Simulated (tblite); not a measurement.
Run report: C4H6O, molecular dynamics

C4H6O (cyclopropanecarboxaldehyde), computed with GFN2-xTB Langevin dynamics, gas phase (tblite 0.8.0).

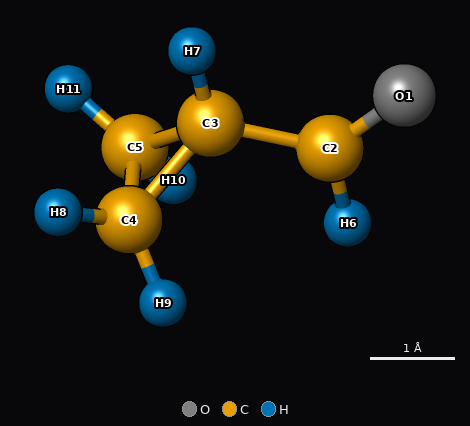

Fig. 1: The starting structure (ball-and-stick view, seen at a tilt; atoms are numbered from 1 in the order of the input). Bond lengths as drawn: C–C 1.47 to 1.51 Å, C–H 1.08 to 1.11 Å and C–O 1.20 Å.

**The input**
```
{"job": {"dt": 1.5, "steps": 8000, "equilibration": 400, "friction": 0.005, "h_mass": 4.0, "temperature": 900, "xc": "GFN2-xTB", "basis": "xTB", "kind": "md"}, "charge": 0, "multiplicity": 1}
O      2.634513    -0.366095     0.194882
C      1.556330    -0.040679    -0.225067
C      0.274857    -0.271297     0.451256
C     -0.948257    -0.541082    -0.397002
C     -0.816900     0.764285     0.295290
H      1.455684     0.481056    -1.199728
H      0.357646    -0.782774     1.401642
H     -1.655149    -1.264679    -0.022574
H     -0.814661    -0.571948    -1.467866
H     -0.591968     1.640118    -0.294446
H     -1.430395     0.963777     1.159758
```

The first line tells a small driver script what to run in tblite; the rest is the geometry in Å.

Run on 1 CPU thread, shared host.

Launch command:
```bash
OMP_NUM_THREADS=1 python <driver script> task.json out
```

**What the program printed**
```
t/fs     T/K   E - E0/eV
     0.0    648.1     0.0000
   525.0    887.7     0.9062
  1050.0    722.7     0.8940
  1575.0    604.7     0.8427
  2100.0   1063.5     1.3124
  2625.0   1012.5     1.5369
  3150.0   1147.8     0.9986
  3675.0   1064.9     0.9259
  4200.0    669.1     1.2083
  4725.0    734.7     1.2262
  5250.0    812.7     0.8180
  5775.0   1006.7     0.8790
  6300.0    902.3     0.6878
  6825.0   1231.2     1.2345
  7350.0    797.1     1.3101
  7875.0   1332.8     1.0758
  8400.0    637.8     0.8076
  8925.0    727.1     1.2435
  9450.0   1151.7     0.9417
  9975.0    709.7     1.1206
 10500.0    513.5     1.3613
 11025.0    999.5     0.8275
 11550.0    794.0     1.1506
 12075.0    680.8     1.0242
 12600.0    858.5     0.8577
```

**Trajectory as extended XYZ (Å, eV, eV/Å), 19 of the 25 frames kept, from step=0 to step=8400**
```
11
Properties=species:S:1:pos:R:3:forces:R:3 step=0 time_fs=0.0 energy=-425.58458 temperature=648.1
O     2.6345   -0.3661    0.1949   -0.0020  -0.0010   0.0010
C     1.5563   -0.0407   -0.2251    0.0010  -0.0010  -0.0010
C     0.2749   -0.2713    0.4513    0.0000   0.0000   0.0000
C    -0.9483   -0.5411   -0.3970    0.0010   0.0000   0.0010
C    -0.8169    0.7643    0.2953    0.0010   0.0000   0.0010
H     1.4557    0.4811   -1.1997    0.0000   0.0020  -0.0010
H     0.3576   -0.7828    1.4016    0.0010  -0.0010   0.0000
H    -1.6551   -1.2647   -0.0226    0.0000   0.0000   0.0000
H    -0.8147   -0.5719   -1.4679    0.0010   0.0000   0.0010
H    -0.5920    1.6401   -0.2944    0.0000   0.0000  -0.0010
H    -1.4304    0.9638    1.1598   -0.0010   0.0010   0.0000
11
Properties=species:S:1:pos:R:3:forces:R:3 step=350 time_fs=525.0 energy=-424.67837 temperature=887.7
O     1.9263   -1.7093   -1.2437   -1.7170   3.6880   0.5330
C     1.5026   -0.5213   -1.1622    1.6630  -2.6980  -1.1400
C     0.4233   -0.0150   -0.3164   -1.6690  -2.1990  -0.3800
C    -0.7766    0.9896   -0.6605    3.0910   0.1790  -2.7480
C     0.4384    1.3530    0.1608   -0.7570   2.2200  -0.9150
H     2.0627    0.2551   -1.7857   -0.6420  -0.4470   0.6100
H    -0.0947   -0.8129    0.3129    1.3370   0.8450  -0.4800
H    -1.5929    0.6776   -0.1412   -2.1340  -0.4570   1.2030
H    -1.0476    1.3585   -1.7074    1.0010  -0.5320   1.5290
H     1.1421    2.1087   -0.2600   -0.5310  -0.9210   0.3830
H     0.1153    1.5295    1.1421    0.3590   0.3230   1.4050
11
Properties=species:S:1:pos:R:3:forces:R:3 step=1050 time_fs=1575.0 energy=-424.74184 temperature=604.7
O     0.6541   -2.7771    2.4443    0.0980   0.7590  -0.8910
C     0.9843   -1.9371    1.6246    0.3920  -0.8620   2.3700
C     0.5224   -1.6892    0.3266   -1.1200   0.7170  -2.1330
C     1.6427   -1.5853   -0.7080   -0.5860  -0.5040   0.7470
C     0.9523   -0.3271   -0.3010    0.1220  -0.8530  -0.4870
H     1.7703   -1.2270    1.7881    1.2370   0.5000   1.1140
H    -0.3934   -2.2408    0.1502   -0.1710   0.3330  -0.7600
H     1.2274   -1.8761   -1.6182   -0.1960  -0.6720  -1.6690
H     2.5681   -2.1020   -0.5523    0.5390   0.7000   0.5710
H     1.3822    0.4111    0.3767   -0.1370  -0.2910  -0.3890
H     0.4661    0.0357   -1.2367   -0.1780   0.1730   1.5260
11
Properties=species:S:1:pos:R:3:forces:R:3 step=1400 time_fs=2100.0 energy=-424.27215 temperature=1063.5
O     1.2039   -2.9115    3.7577    0.0460  -0.2270   0.3170
C     1.5159   -2.1630    2.8616   -1.9330  -1.4550  -0.2220
C     0.9274   -2.5079    1.4575    0.3590  -0.4160   3.1190
C     1.9854   -2.8541    0.4643   -1.9290  -0.9600  -1.1580
C     1.1097   -1.6344    0.3204   -1.7030  -0.1110  -1.5820
H     2.1491   -1.3314    3.2043    0.1140   0.3510  -1.3400
H     0.1286   -3.2656    1.4485    0.1950   0.7740   0.5220
H     1.8994   -3.8616    0.0375    0.2130   0.9270  -0.2830
H     2.8744   -2.4577    0.7747    2.6320  -0.2080   0.2350
H     1.7339   -0.8718    0.5679    1.3680   2.6700   0.4790
H     0.2741   -1.2232   -0.2829    0.6390  -1.3450  -0.0870
11
Properties=species:S:1:pos:R:3:forces:R:3 step=1750 time_fs=2625.0 energy=-424.04765 temperature=1012.5
O     3.7914   -3.6750    2.6595   -1.2570   1.7570  -0.7910
C     3.0745   -2.8624    2.0589    1.6080  -5.4880  -0.6120
C     2.4059   -3.2401    0.7869   -2.2300   2.8230  -0.8660
C     2.8263   -2.3431   -0.4114    1.7590   0.5650   1.1680
C     1.5379   -1.9517    0.1765   -2.0200  -0.5640  -0.1830
H     2.8277   -1.9486    2.3938   -0.3560   3.4150   1.4040
H     1.9405   -4.2477    0.8200    0.7230   0.8780  -0.7850
H     3.0882   -2.7854   -1.3740   -0.7850   0.1450   0.2830
H     3.6587   -1.6041   -0.1108   -0.9620  -1.2260  -0.4910
H     1.3627   -1.0214    0.7465    1.3600  -0.6070   0.2800
H     0.4918   -1.8782   -0.3797    2.1610  -1.6980   0.5940
11
Properties=species:S:1:pos:R:3:forces:R:3 step=2450 time_fs=3675.0 energy=-424.65871 temperature=1064.9
O     1.5791   -1.5239   -0.0579   -0.3850   0.0150  -0.9970
C     2.2921   -1.4393    0.8934    0.5010   0.8620  -0.2230
C     1.9689   -1.7681    2.2275   -1.6230  -0.5790   2.0360
C     2.9235   -1.3288    3.4347   -1.5510   1.4210  -0.4910
C     3.0500   -2.6110    2.8029    0.2120  -4.1210   0.0260
H     3.3573   -1.1247    0.8643    0.0880   0.1930  -0.6440
H     0.9084   -2.2267    2.4228    1.7890   1.4430  -0.2300
H     2.2728   -1.2673    4.3698    1.5950   0.3060  -1.2200
H     3.7102   -0.5492    3.1138   -1.5740  -1.1210   1.0640
H     3.8862   -2.8902    2.1419   -0.2180   0.3710   0.5810
H     2.5633   -3.5582    3.2113    1.1670   1.2110   0.0960
11
Properties=species:S:1:pos:R:3:forces:R:3 step=2800 time_fs=4200.0 energy=-424.37625 temperature=669.1
O     3.5402   -3.9709   -1.3346   -2.5030  -0.2060   2.7770
C     2.8553   -3.9857   -0.2837    3.7260   0.1370  -2.1490
C     3.1381   -4.9110    0.8742    0.5710   1.4330   1.4890
C     3.4324   -4.0491    2.1200   -1.7980   1.2970   0.1610
C     4.5299   -4.8506    1.5444   -1.2240  -1.7710   2.0940
H     2.3453   -3.0659    0.0566   -0.6100  -0.3400  -0.5670
H     2.4107   -5.6539    1.1454    0.2230  -0.5680  -0.5360
H     2.9473   -4.3953    3.0318    0.2780  -0.0070  -0.0620
H     3.2710   -2.9276    2.0545    0.7870  -1.3510  -0.1670
H     5.3212   -4.3157    1.1390    1.0450   0.4420  -1.0550
H     4.8582   -5.6500    2.3275   -0.4950   0.9340  -1.9840
11
Properties=species:S:1:pos:R:3:forces:R:3 step=3150 time_fs=4725.0 energy=-424.35840 temperature=734.7
O     5.8561   -3.5455    1.1692    1.2450   1.2060   0.9940
C     5.0735   -3.6522    0.2870   -0.2770  -0.1660  -2.1030
C     4.2414   -4.8613    0.2615   -2.7970   1.3180  -1.9650
C     4.2490   -5.5943    1.5638    0.3880  -0.9990  -0.8220
C     5.0067   -6.1300    0.2681    1.2490   0.7130   2.2640
H     5.1102   -2.9813   -0.6614   -0.3170  -0.5440   1.1200
H     3.2261   -4.9352   -0.4804    2.5700   0.6470   2.0330
H     3.2943   -6.0882    1.7598    0.5580   0.0090   0.3070
H     4.7808   -5.1398    2.4719   -0.6740  -0.8960  -1.7920
H     6.1683   -6.1269    0.2633   -2.2930  -0.0390  -0.0440
H     4.4567   -6.7872   -0.3529    0.3480  -1.2480   0.0070
11
Properties=species:S:1:pos:R:3:forces:R:3 step=3850 time_fs=5775.0 energy=-424.70561 temperature=1006.7
O     5.2039   -5.9031    2.0119    2.6430   4.6640  -0.0560
C     5.8668   -4.8167    1.8298   -1.8440  -3.0300  -0.5690
C     6.7680   -4.6666    0.6729    1.7880  -1.8400  -1.6980
C     7.0323   -5.9530   -0.2448   -2.3050   0.3250   0.4200
C     8.0737   -5.5759    0.6879   -0.6720   1.7640  -0.4750
H     5.8379   -3.8616    2.4454   -0.4620  -1.2130  -0.1850
H     7.0161   -3.7510    0.1257   -0.6910   0.0050   0.8450
H     7.0947   -5.8886   -1.3290    0.4030   0.5300   0.3680
H     6.2751   -6.7196   -0.0119    0.7930   0.1050   0.2840
H     8.2260   -6.0149    1.6133    0.2160  -1.2460   1.2410
H     8.9442   -5.0566    0.3201    0.1310  -0.0650  -0.1760
11
Properties=species:S:1:pos:R:3:forces:R:3 step=4200 time_fs=6300.0 energy=-424.89678 temperature=902.3
O     3.8545   -4.7184    1.3598    0.1170  -2.0690   1.7850
C     4.0656   -3.8138    0.6410   -0.4080   0.6070  -1.9170
C     4.8628   -3.7792   -0.5862    0.1880   1.7950  -1.8800
C     4.6062   -4.7470   -1.7737    1.9720   2.2280   0.1430
C     5.9831   -4.6660   -1.0822   -0.6580  -0.3600   0.4030
H     3.4180   -2.9388    0.6733   -0.1370   0.8760   0.3500
H     4.8535   -2.6935   -0.9698    0.4640  -1.5140   0.4660
H     4.2934   -4.3113   -2.7569    0.8370  -0.3520   1.0540
H     4.1149   -5.6153   -1.5315   -1.1430  -1.6960   0.3940
H     6.1789   -5.5322   -0.4214   -0.2240   0.4700  -0.4550
H     6.9483   -4.2530   -1.4140   -1.0090   0.0140  -0.3430
11
Properties=species:S:1:pos:R:3:forces:R:3 step=4550 time_fs=6825.0 energy=-424.35012 temperature=1231.2
O     5.5216   -5.0171    0.0853    5.5560  -0.5560   2.5190
C     4.4336   -5.0047   -0.2378   -6.0910   0.4300  -4.3570
C     3.8489   -3.8241   -1.0177   -0.8880   2.4700   1.1780
C     4.6192   -2.4484   -1.2050   -1.4010  -0.1770   0.0500
C     3.7130   -2.6285   -0.0045    2.5580  -0.8390   1.6780
H     3.7058   -5.9203   -0.2483    0.7060   0.9910   0.4250
H     2.9077   -3.8654   -1.6204    1.1350  -0.6230   0.4110
H     4.1020   -1.7597   -1.9370    0.8000  -1.0310   0.4820
H     5.7148   -2.2481   -1.1818   -1.1420  -0.7990   0.2720
H     4.2688   -2.8745    1.0411   -1.2520   0.7200  -2.3380
H     2.8727   -1.9590    0.1571    0.0200  -0.5870  -0.3190
11
Properties=species:S:1:pos:R:3:forces:R:3 step=5250 time_fs=7875.0 energy=-424.50874 temperature=1332.8
O     6.8249   -3.1108    1.1911    1.1820   1.2710  -2.1830
C     6.6179   -3.6791    2.2000   -3.0970   0.0670  -0.3640
C     7.3636   -3.7482    3.4079   -1.4560   0.8200  -0.0200
C     8.2966   -2.6668    3.9300    1.3040  -2.9630  -1.0130
C     8.7745   -3.9987    3.2308    2.0730   0.2840   0.0260
H     5.5875   -4.1865    2.2530    0.6680  -0.1660   0.3130
H     6.7414   -4.3767    3.9954    0.2870  -0.2520   1.6290
H     8.5945   -2.8412    4.9244   -0.3600   0.6390   1.2810
H     8.5936   -1.7290    3.4949   -0.6100  -0.1900  -0.2870
H     9.2737   -3.9058    2.2315   -0.7590  -0.3100   1.0640
H     9.0493   -4.8603    3.8629    0.7680   0.8010  -0.4450
11
Properties=species:S:1:pos:R:3:forces:R:3 step=5600 time_fs=8400.0 energy=-424.77694 temperature=637.8
O     5.5474   -4.5497    3.1454    3.0070  -0.1840  -0.2850
C     6.7659   -4.5337    3.0462    0.4360   0.8940   0.1280
C     7.8568   -5.2894    3.8305   -4.4100  -1.2800   1.3540
C     8.7362   -4.4940    4.7453    1.1310  -2.0810  -1.0700
C     9.2315   -5.1893    3.4708    1.3780   1.3130   0.0740
H     7.3993   -3.7400    2.3357   -1.6540  -1.2830   1.0030
H     7.5251   -6.1880    4.3947   -0.1920   0.3170  -0.8950
H     9.0468   -4.8324    5.7157   -0.1270  -0.6930   0.0400
H     8.6444   -3.4930    4.7665   -0.2550   3.2500  -0.3380
H     9.3487   -4.5544    2.6028    0.6070   0.0790   0.0380
H     9.9253   -5.9954    3.5621    0.0790  -0.3300  -0.0480
11
Properties=species:S:1:pos:R:3:forces:R:3 step=5950 time_fs=8925.0 energy=-424.34106 temperature=727.1
O     5.2317   -7.9262    4.8129    2.0770  -0.3100  -1.2650
C     6.1028   -7.6234    4.0093   -1.3050   1.9360  -0.1230
C     7.4550   -8.1157    3.6288   -1.2190   0.1930   1.0090
C     8.6314   -7.3560    4.2148   -0.6730  -1.7950  -3.4730
C     8.2750   -7.3721    2.6519    2.4860  -2.6450   4.2620
H     5.9374   -6.6881    3.3718   -0.2910  -0.3400   0.4450
H     7.4377   -9.1505    3.7565    0.5580  -1.7410  -0.3570
H     9.4732   -7.9514    4.4820    0.3720  -0.2010   0.1730
H     8.3742   -6.6311    4.8682   -0.4630   2.4330   1.4640
H     8.1900   -6.5544    2.1104   -1.7930   3.8080  -1.6490
H     9.1172   -7.8472    2.2085    0.2520  -1.3400  -0.4860
11
Properties=species:S:1:pos:R:3:forces:R:3 step=6650 time_fs=9975.0 energy=-424.46399 temperature=709.7
O     5.8578  -12.3016    1.0520   -0.5080  -0.7150   1.6420
C     5.9654  -12.2700    2.2721    1.1730   3.1040  -2.8810
C     6.4274  -11.0409    2.9366   -1.7470   1.1410   1.5410
C     7.5172  -11.1552    3.9198   -0.4090  -4.1570   0.6140
C     6.2095  -10.8163    4.5091    0.3300  -4.0430  -0.8940
H     6.0691  -13.0173    2.9671   -0.4740  -2.7580   1.0900
H     6.3392  -10.1160    2.3933    0.0540   0.0760  -0.2910
H     8.3950  -10.6419    3.8335    1.6970   1.4310   0.0260
H     7.6734  -12.3027    4.1030    0.5890   2.0050  -0.2430
H     5.8686  -11.7741    5.1088   -0.1210   2.3770  -1.1170
H     6.0118   -9.8840    4.8937   -0.5850   1.5370   0.5140
11
Properties=species:S:1:pos:R:3:forces:R:3 step=7000 time_fs=10500.0 energy=-424.22332 temperature=513.5
O     6.1267   -9.5663   -0.1117   -0.8560  -0.0640  -0.6120
C     6.7492   -9.7059    0.8929   -0.6040   1.7230   1.0750
C     6.4962   -9.1005    2.2419    0.7570  -0.7070  -1.5200
C     7.7705   -8.4871    2.8492   -1.7730   0.8600   0.6990
C     7.2332   -9.8519    3.2948    0.8130   1.2320   0.1250
H     7.6879  -10.1181    0.9415    2.6800  -1.7150  -0.6330
H     5.4951   -8.8321    2.1514   -1.4180   1.3180   1.1840
H     7.3324   -7.8617    3.6951    1.5060   0.2430  -1.4310
H     8.6419   -8.0639    2.2179   -1.5850  -1.2800   1.3070
H     7.6243  -10.7232    2.8261    0.6050  -0.7770   0.7790
H     6.9735   -9.7804    4.3654   -0.1260  -0.8360  -0.9730
11
Properties=species:S:1:pos:R:3:forces:R:3 step=7350 time_fs=11025.0 energy=-424.75709 temperature=999.5
O     7.0039   -8.7833    0.2785    0.3040  -1.8480  -2.1090
C     6.6905   -8.0540    1.1367   -1.3350   2.6150   1.0560
C     7.5524   -7.8130    2.3061   -0.5070   0.2450  -0.1580
C     6.9765   -7.5701    3.6808    2.4000   0.1340   0.2230
C     7.7405   -6.4490    2.8472   -4.5640   1.0060   1.6120
H     5.6967   -7.3637    1.0001    1.5710  -1.0910   0.6880
H     8.4994   -8.3351    2.3132   -0.1560  -0.5010  -0.3500
H     7.6431   -8.0807    4.4261   -0.9900   0.6380  -0.3780
H     5.9136   -7.6185    3.9467    0.7390   0.4480  -0.5760
H     6.9625   -5.5875    2.6536    1.6650  -1.7000  -0.2720
H     8.6609   -6.0737    3.1825    0.8730   0.0540   0.2660
11
Properties=species:S:1:pos:R:3:forces:R:3 step=8050 time_fs=12075.0 energy=-424.56042 temperature=680.8
O    11.4683   -9.1209    2.7077    0.9730  -1.1430   1.2510
C    10.6844   -9.9058    3.2049   -0.8980   2.2170   0.6890
C     9.4346  -10.0247    2.4951   -2.7350  -2.6480   1.0140
C     8.0574   -9.8965    3.2183    1.1210  -1.4630  -1.6210
C     8.5549  -11.2683    2.7493    1.9150   0.7970   4.4890
H    10.5788  -10.2486    4.3327    0.9850   0.3240  -1.6410
H     9.4549   -9.9326    1.4667    0.2550   1.3600  -1.7890
H     7.2750   -9.5279    2.5788   -0.0770   0.3370  -0.0040
H     7.9662   -9.5860    4.2398    0.3410  -0.1830   0.1420
H     9.0904  -11.8856    3.5908   -1.4320   0.7630  -1.4070
H     8.0407  -11.8646    2.0709   -0.4490  -0.3620  -1.1230
11
Properties=species:S:1:pos:R:3:forces:R:3 step=8400 time_fs=12600.0 energy=-424.72684 temperature=858.5
O     9.9839  -11.3662    3.9251    0.8730  -1.8320   1.9120
C     9.2719  -11.1002    3.0249    0.4650   1.7840  -1.3530
C     8.5701  -11.9783    2.0389    1.6470   1.3130   0.3220
C     7.1236  -11.9941    2.0924   -2.8120   0.9480  -1.3970
C     7.8769  -13.2367    2.3002   -0.7160  -2.0210   2.0490
H     9.3037   -9.9636    2.8556   -1.1260  -0.7490  -0.9560
H     8.9276  -11.9270    1.0462    0.8540   0.5410  -0.8260
H     6.6252  -11.9058    1.1385   -0.1180  -0.0580  -0.4450
H     6.5118  -11.4173    2.7644    0.3600  -0.3330   0.8670
H     7.8582  -13.5402    3.3774    0.2250  -0.3200  -1.2060
H     7.7869  -14.0273    1.5168    0.3470   0.7250   1.0310
```

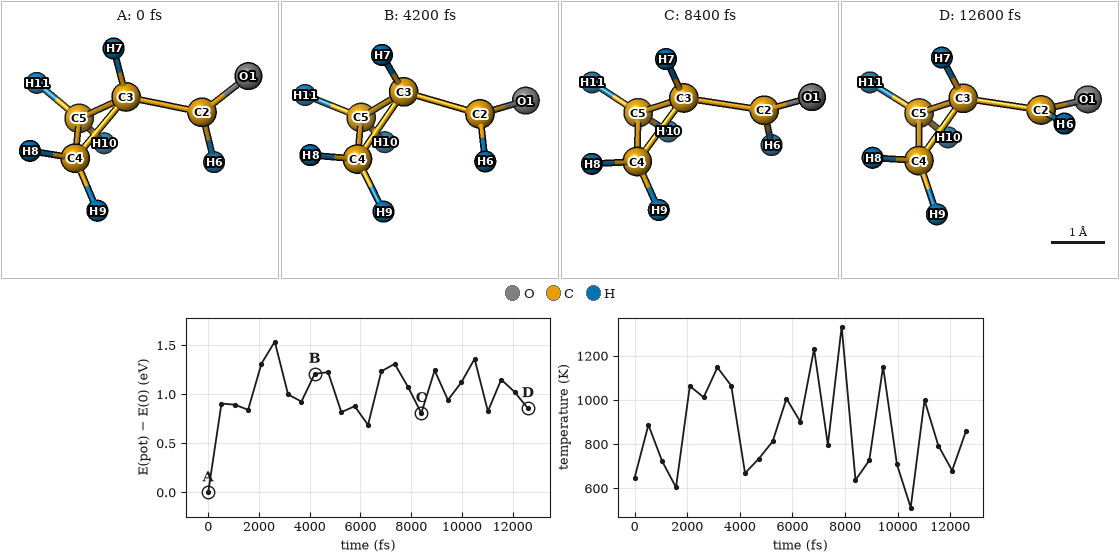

Fig. 2: Frames of the molecular dynamics (ball-and-stick, seen at a tilt) above the curves, on which the letters mark them. The trajectory kept here has 25 frames over 12600 fs. The temperature starts at 648 K, ranges from 514 to 1333 K and averages 872 K over the second half. The potential energy ends 0.858 eV above its first value. After an unweighted best fit of the last frame on the first, the root-mean-square displacement is 0.67 Å, and H6 has moved furthest (1.70 Å).

**Results in brief**

```json
{"quantity": "outcome", "value": "finished"}
{"quantity": "mean temperature over the second half", "value": "872 K"}
{"quantity": "trajectory", "value": "25 frames kept, 12600 fs"}
{"quantity": "wall time", "value": "29 s"}
{"quantity": "peak memory", "value": "0.39 GiB"}
```

Hardware used: one thread of Arm Neoverse V1. The machine was shared with other jobs.
